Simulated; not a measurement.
SrLi3Y3Al9: several calculations on one system

## 1. Relaxation

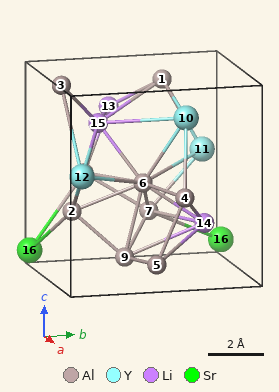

This is the input geometry for a relaxation of an amorphous cell of composition SrLi3Y3Al9 (coarse preliminary run). The picture is a ball-and-stick view of the cell of the calculation, reduced to other axes, seen slightly off an axis. Lengths and directions refer to the drawn axes.

Case: the quenched liquid.

Computed with DFT PBE, scalar-relativistic, plane waves, PAW.

The input:
```yaml
crystal:
  lattice:
    - [7.218358, 0.011496, 0.048965]
    - [0.011496, 7.161707, 0.003983]
    - [0.048965, 0.003983, 7.506376]
  atoms:
    - { symbol: Al, position: [0.3553127394, 0.7086861852, 0.070755299] }
    - { symbol: Al, position: [0.8638121527, 0.5490708429, 0.6734223417] }
    - { symbol: Al, position: [0.9556635148, 0.3973631112, 0.0164510395] }
    - { symbol: Al, position: [0.3865229925, 0.0752202606, 0.5524006831] }
    - { symbol: Al, position: [0.5323641821, 0.0771984356, 0.8778249528] }
    - { symbol: Al, position: [0.5159416962, 0.4523189539, 0.5349296931] }
    - { symbol: Al, position: [0.4148751057, 0.7507985144, 0.7289130118] }
    - { symbol: Al, position: [0.7252321882, 0.8683284634, 0.5446368042] }
    - { symbol: Al, position: [0.6113461066, 0.453702066, 0.8988249694] }
    - { symbol: "Y", position: [0.3216970648, 0.3199113104, 0.1995653819] }
    - { symbol: "Y", position: [0.1424386388, 0.7229875476, 0.4329298102] }
    - { symbol: "Y", position: [0.8906712897, 0.2159617824, 0.4435844604] }
    - { symbol: Li, position: [0.5728805878, 0.9704396124, 0.2395188716] }
    - { symbol: Li, position: [0.2129552931, 0.3771160017, 0.737452106] }
    - { symbol: Li, position: [0.709456146, 0.6237799581, 0.2559541555] }
    - { symbol: Sr, position: [0.9952098937, 0.9300422257, 0.9256853176] }
  symmetry: { detect: false }
basis:
  ecutwfc: 420
kpoints:
  mp_grid: { grid: [2, 2, 2], shift: [0.5, 0.5, 0.5] }
hamiltonian:
  xc: pbe
scf:
  occupations: { method: gaussian, width: 0.1 }
  lower_state_search: "off"
output:
  forces: true
  stress: true
  eigenvalues: true
relax:
  adjacent_minimum: "off"
  f_tol: 0.04
  max_steps: 70
  cell: { stress_tol: 0.3 }
```

Launched with:
```bash
dft run input.yaml --threads 2 --pin off --max-ram 5120MiB --backend cpu --events-out ev --progress --plain --runs-dir out
```

Q: What does the optimiser find from here?

A: After 23 accepted moves (25 points after the start) the energy has fallen by 145 meV per atom. The largest force component left free by the constraints goes from 0.64 to 0.032 eV/Å. Pressure: −1.64 GPa at the start and 0.04 GPa at the end. The line search rejected the trial step at point 22 of the run, counted from 0. At 1 point the geometry stayed and the basis and grid were re-selected for the new cell (energy shift of 0.4 meV per atom at most each time). The largest move relative to the cell is that of Li13, 1.52 Å along [1 0 −3]. Largest moves by element: Li 1.52 Å, Al 1.44 Å, Y 0.85 Å, Sr 0.53 Å. Cell: a 7.162 → 6.494 Å (−9.3 %), b 7.219 → 6.723 Å (−6.9 %), c 7.507 → 8.087 Å (+7.7 %), α 89.2° → 79.4°, β 89.9° → 91.4°, γ 89.8° → 90.7°. Volume −10.6 %. Some distances before and after: Al5–Li13 2.838 → 5.355 Å, Al2–Al4 5.139 → 2.681 Å, Al2–Al6 2.819 → 4.874 Å, Al2–Al6 (another image) 4.855 → 2.972 Å. New near contacts form: Al3–Y11 (4.14 → 3.14 Å). Near contacts open: Al8–Y12 (2.86 → 4.33 Å). Among the angles between lasting bonds that change: Al2–Al8–Al7 82.0° → 155.1°, Y10–Li13–Li15 165.4° → 95.2°, Al8–Li13–Y10 123.5° → 175.6°.

Step by step:

```json
{"step": "0", "E − E(0), meV/atom": "0.00", "largest force component, eV/Å": "0.6388", "pressure, GPa": "-1.64", "volume, Å³/atom": "24.252", "note": ""}
{"step": "1", "E − E(0), meV/atom": "-41.75", "largest force component, eV/Å": "0.2443", "pressure, GPa": "0.32", "volume, Å³/atom": "22.783", "note": ""}
{"step": "2", "E − E(0), meV/atom": "-59.79", "largest force component, eV/Å": "0.2849", "pressure, GPa": "0.26", "volume, Å³/atom": "22.630", "note": ""}
{"step": "3", "E − E(0), meV/atom": "-71.92", "largest force component, eV/Å": "0.1506", "pressure, GPa": "-0.01", "volume, Å³/atom": "22.578", "note": ""}
{"step": "4", "E − E(0), meV/atom": "-77.92", "largest force component, eV/Å": "0.2732", "pressure, GPa": "0.15", "volume, Å³/atom": "22.319", "note": ""}
{"step": "5", "E − E(0), meV/atom": "-84.17", "largest force component, eV/Å": "0.1978", "pressure, GPa": "-0.02", "volume, Å³/atom": "22.194", "note": ""}
{"step": "6", "E − E(0), meV/atom": "-87.91", "largest force component, eV/Å": "0.1871", "pressure, GPa": "-0.02", "volume, Å³/atom": "22.066", "note": ""}
{"step": "7", "E − E(0), meV/atom": "-89.53", "largest force component, eV/Å": "0.1293", "pressure, GPa": "0.17", "volume, Å³/atom": "21.921", "note": ""}
{"step": "8", "E − E(0), meV/atom": "-90.36", "largest force component, eV/Å": "0.0795", "pressure, GPa": "-0.03", "volume, Å³/atom": "22.021", "note": ""}
{"step": "9", "E − E(0), meV/atom": "-91.97", "largest force component, eV/Å": "0.0671", "pressure, GPa": "-0.05", "volume, Å³/atom": "21.954", "note": ""}
{"step": "10", "E − E(0), meV/atom": "-93.45", "largest force component, eV/Å": "0.0882", "pressure, GPa": "0.01", "volume, Å³/atom": "21.906", "note": ""}
{"step": "11", "E − E(0), meV/atom": "-94.70", "largest force component, eV/Å": "0.0826", "pressure, GPa": "0.01", "volume, Å³/atom": "21.846", "note": ""}
{"step": "12", "E − E(0), meV/atom": "-95.42", "largest force component, eV/Å": "0.1250", "pressure, GPa": "0.01", "volume, Å³/atom": "21.790", "note": ""}
{"step": "13", "E − E(0), meV/atom": "-96.47", "largest force component, eV/Å": "0.1538", "pressure, GPa": "0.00", "volume, Å³/atom": "21.726", "note": ""}
{"step": "14", "E − E(0), meV/atom": "-99.65", "largest force component, eV/Å": "0.2124", "pressure, GPa": "-0.16", "volume, Å³/atom": "21.679", "note": ""}
{"step": "15", "E − E(0), meV/atom": "-105.62", "largest force component, eV/Å": "0.1840", "pressure, GPa": "-0.15", "volume, Å³/atom": "21.550", "note": ""}
{"step": "16", "E − E(0), meV/atom": "-113.88", "largest force component, eV/Å": "0.2237", "pressure, GPa": "0.07", "volume, Å³/atom": "21.397", "note": ""}
{"step": "17", "E − E(0), meV/atom": "-121.03", "largest force component, eV/Å": "0.1852", "pressure, GPa": "0.32", "volume, Å³/atom": "21.300", "note": ""}
{"step": "18", "E − E(0), meV/atom": "-129.60", "largest force component, eV/Å": "0.1445", "pressure, GPa": "0.45", "volume, Å³/atom": "21.382", "note": ""}
{"step": "19", "E − E(0), meV/atom": "-134.31", "largest force component, eV/Å": "0.3571", "pressure, GPa": "0.08", "volume, Å³/atom": "21.612", "note": ""}
{"step": "20", "E − E(0), meV/atom": "-135.79", "largest force component, eV/Å": "0.3535", "pressure, GPa": "-0.14", "volume, Å³/atom": "21.833", "note": ""}
{"step": "21", "E − E(0), meV/atom": "-142.71", "largest force component, eV/Å": "0.1303", "pressure, GPa": "0.01", "volume, Å³/atom": "21.688", "note": ""}
{"step": "22", "E − E(0), meV/atom": "-141.31", "largest force component, eV/Å": "0.1786", "pressure, GPa": "-0.03", "volume, Å³/atom": "21.760", "note": "rejected"}
{"step": "23", "E − E(0), meV/atom": "-144.01", "largest force component, eV/Å": "0.0352", "pressure, GPa": "-0.02", "volume, Å³/atom": "21.701", "note": ""}
{"step": "24", "E − E(0), meV/atom": "-144.15", "largest force component, eV/Å": "0.0323", "pressure, GPa": "0.02", "volume, Å³/atom": "21.686", "note": ""}
{"step": "25", "E − E(0), meV/atom": "-144.59", "largest force component, eV/Å": "0.0322", "pressure, GPa": "0.04", "volume, Å³/atom": "21.686", "note": "same geometry, new basis"}
```

Final geometry:

```
CELL_PARAMETERS angstrom
6.68998 -0.03836 0.66928
-0.03681 6.49351 -0.08366
0.68683 -0.08991 8.05721
ATOMIC_POSITIONS crystal
Al 0.40154 0.74618 0.01348
Al 0.03069 0.47191 0.69823
Al 0.04162 0.48442 0.05764
Al 0.23631 0.14108 0.55837
Al 0.54800 0.05701 0.77370
Al 0.41961 0.49329 0.45524
Al 0.29097 0.77787 0.69005
Al 0.69785 0.68529 0.64293
Al 0.69897 0.43919 0.92128
Y 0.38020 0.20875 0.15978
Y 0.08480 0.76920 0.36827
Y 0.83797 0.28007 0.41710
Li 0.55075 0.90459 0.42107
Li 0.36528 0.40692 0.80105
Li 0.67825 0.63801 0.20554
Sr 0.94358 0.98914 0.94911
```

After the run, drawn alike:

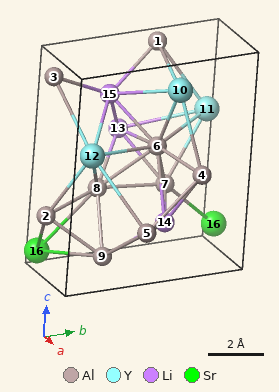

Limits of the set-up: the k-point mesh may be coarse for a cell with partly filled bands; the periodic images lie only 7.2 Å apart, so the values are limited by the cell's size.

## 2. Dynamics

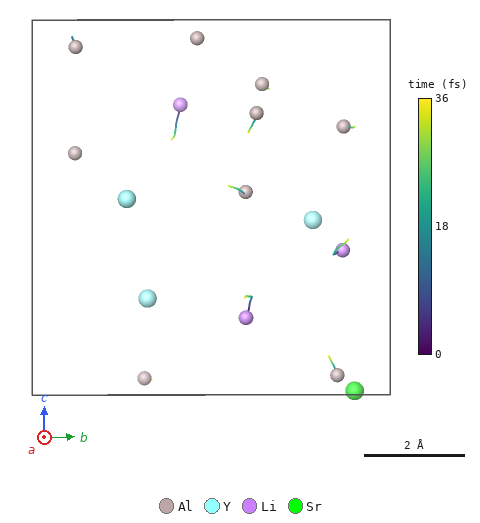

First-principles dynamics of an amorphous cell of composition SrLi₃Y₃Al₉ (16 atoms in the cell), 36 fs long. Lines trace each atom's path, coloured by time; spheres stand at the starting positions. Seen along the a axis in the simulation cell.

Method: DFT PBE, scalar-relativistic, plane waves, PAW. Run with plane-wave cutoff 320 eV; k-point mesh 1 × 1 × 1; Fermi-Dirac smearing 0.127 eV; volume 1.05 times that of the reference cell; set temperature 1470 K; time step 1.5 fs.

Describe the motion.

Answer. Root-mean-square distances from the starting positions over the second half, with the common drift of all atoms taken out: Li 0.50 Å, Al 0.26 Å, Sr 0.11 Å, Y 0.07 Å. The run lasts only 36 fs, too short to tell vibration from diffusion.

Limits of the set-up: the k-point mesh may be coarse for a cell with partly filled bands; the cutoff lies below the recommended one; the periodic images lie only 7.2 Å apart, so the values are limited by the cell's size.

The run took 24 s on 2 threads of Arm Neoverse V1, with other jobs on the host, peak memory 0.41 GiB.

## 3. Dynamics

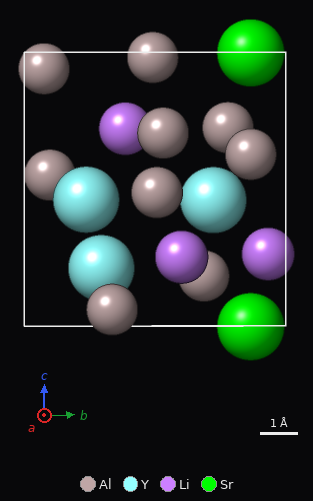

Starting frame of a dynamics run of an amorphous cell of composition SrLi$_{3}$Y$_{3}$Al$_{9}$ (16 atoms in the cell). It starts from the last geometry of an earlier run, with fresh velocities. The picture is a spheres-only view of the simulation cell, seen along the a axis.

The calculation used DFT PBE, scalar-relativistic, plane waves, PAW.

Input
```yaml
crystal:
  lattice:
    - [7.218358, 0.011496, 0.048965]
    - [0.011496, 7.161707, 0.003983]
    - [0.048965, 0.003983, 7.506376]
  atoms:
    - { symbol: Al, position: [0.445786194, 0.6866349305, 0.182408324] }
    - { symbol: Al, position: [0.8934316813, 0.5311829969, 0.7046314906] }
    - { symbol: Al, position: [0.9827915989, 0.3359911408, 0.059945597] }
    - { symbol: Al, position: [0.3738809636, 0.0977116263, 0.5515463691] }
    - { symbol: Al, position: [0.5964711751, 0.0750625944, 0.9397805546] }
    - { symbol: Al, position: [0.5292038, 0.5073845682, 0.4873366636] }
    - { symbol: Al, position: [0.4132305073, 0.7793559976, 0.7240718932] }
    - { symbol: Al, position: [0.7636237919, 0.8666000926, 0.6264647499] }
    - { symbol: Al, position: [0.6548346107, 0.491197325, 0.9806211898] }
    - { symbol: "Y", position: [0.3411117734, 0.2945796769, 0.2116549055] }
    - { symbol: "Y", position: [0.1361615036, 0.7232743994, 0.4594345117] }
    - { symbol: "Y", position: [0.9524698429, 0.2366280179, 0.4615517984] }
    - { symbol: Li, position: [0.6721659515, 0.9329419668, 0.2623018703] }
    - { symbol: Li, position: [0.2899482202, 0.3863178456, 0.7205909505] }
    - { symbol: Li, position: [0.8297812232, 0.6014556197, 0.2518351994] }
    - { symbol: Sr, position: [0.0670036426, 0.8663931884, 0.9970172615] }
  symmetry: { detect: false }
basis:
  ecutwfc: 420
  xc_grid: 1
kpoints:
  mp_grid: { grid: [1, 1, 1], shift: [0.25, 0.25, 0.25] }
hamiltonian:
  xc: pbe
scf:
  occupations: { method: fermi_dirac, width: 0.0508 }
  lower_state_search: "off"
  convergence: { dr2_threshold: 1.0e-05 }
output:
  forces: true
  stress: true
md:
  timestep: 1.5
  n_steps: 250
  ensemble: nvt_langevin
  friction: 0.03
  temperature: 590.0
  initial_velocities: maxwell_boltzmann
  seed: 35573
```

Launched with:
```bash
dft run input.yaml --threads 2 --pin off --max-ram 5120MiB --backend cpu --events-out ev --progress --plain --runs-dir out
```

> What does the trajectory do?

The mean temperature in the second half is 572 K (standard deviation 127 K). The potential energy in the second half lies on average 66.0 meV per atom below the first frame. The mean pressure there is −1.3 GPa. Root-mean-square distances from the starting positions over the second half, with the common drift of all atoms taken out: Li 0.60 Å, Al 0.46 Å, Sr 0.41 Å, Y 0.25 Å. Against the typical shortest distance between atoms in the first frame, about 2.6 Å these are large excursions, but over 375 fs one can't yet tell strong vibration from the start of diffusion.

Along the run (each row but the first and the last is the mean over the interval that it begins):

| time (fs) | potential energy (meV/atom) | T (K) | p (GPa) |
| --- | --- | --- | --- |
| 0.0 | 0.0 | 553 | -0.3 |
| 46.5 | -47.1 | 676 | -1.5 |
| 93.0 | -76.4 | 569 | -1.6 |
| 139.5 | -71.3 | 578 | -1.4 |
| 186.0 | -76.1 | 488 | -1.2 |
| 232.5 | -64.2 | 664 | -1.1 |
| 279.0 | -59.9 | 633 | -1.4 |
| 325.5 | -64.2 | 515 | -1.5 |
| 372.0 | -70.8 | 503 | -1.2 |

The paths of the atoms:

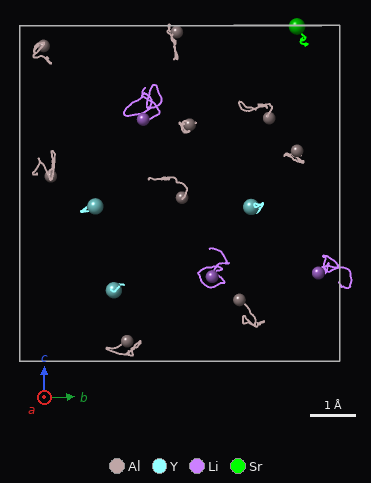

Limits of the set-up: the k-point mesh may be coarse for a cell with partly filled bands; the periodic images lie only 7.2 Å apart, so the values are limited by the cell's size.

The run took 5.4 min on 2 threads of Arm Neoverse V1, on a shared host, peak memory 0.48 GiB.
